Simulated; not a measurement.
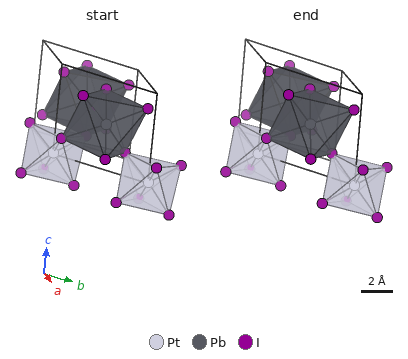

The structure of a crystal of PtPbI₆ (built on the KCrF6-148 type type) before (left) and after (right) a relaxation, at one scale.

A polyhedral model of the cell of the calculation, reduced to other axes, seen slightly off an axis. Lengths and directions refer to the drawn axes.

Case: shaken.

Computed with an electronic-structure code, DFT, PBEsol, plane waves, PAW. (plane-wave cutoff 420 eV; k-point mesh 4 × 4 × 4; occupations fermi dirac; smearing width 0.05 eV; no spin polarisation; cell and atoms relaxed; force threshold 0.01 eV/Å; at most 120 steps)

### Describe what moved and what it gained.

Over 4 accepted moves (5 points after the start) the energy falls by 20.7 meV per atom. The largest force component goes from 0.77 to 0.0034 eV/Å. The pressure goes from 1.56 to 0.01 GPa. At 1 point the geometry stayed and the basis and grid were re-selected for the new cell (energy shift of 0.2 meV per atom at most each time). The largest move relative to the cell is that of an I atom, 0.11 Å along [1 3 2]. By element the largest moves are I 0.11 Å, Pt 0.09 Å, Pb 0.09 Å. Cell: a 6.871 → 7.027 Å (+2.3 %), b 6.883 → 7.026 Å (+2.1 %), c 7.702 → 7.861 Å (+2.1 %), α 89.0° → 90.0°, β 64.3° → 63.4°, γ 60.6° → 59.9°. Volume +3.9 %. Near-neighbour distances that change, for instance: I–Pb 3.103 → 3.231 Å, I–Pt 2.604 → 2.677 Å, I–Pt 2.740 → 2.677 Å, I–Pb 3.182 → 3.232 Å. Bond angles that change, for instance: I–Pt–I 173.0° → 180.0°, I–Pb–I 174.3° → 180.0°, Pt–I–Pb 120.7° → 126.0°. Within 0.06 Å the space group is P1 at the start and R-3 at the end; at a tighter tolerance small leftover displacements or strains of the cell lower it.

The PBEsol relaxation behind this (8 atoms in its input) needed 1.9 min of wall time on 4 threads of Arm Neoverse V1, with a peak memory of 1.1 GiB. Command: `dft run input.yaml --threads 4 --pin off --max-ram 4608MiB --backend cpu --events-out ev --progress --plain --runs-dir out`. The host was shared with other jobs. The program was a development build.
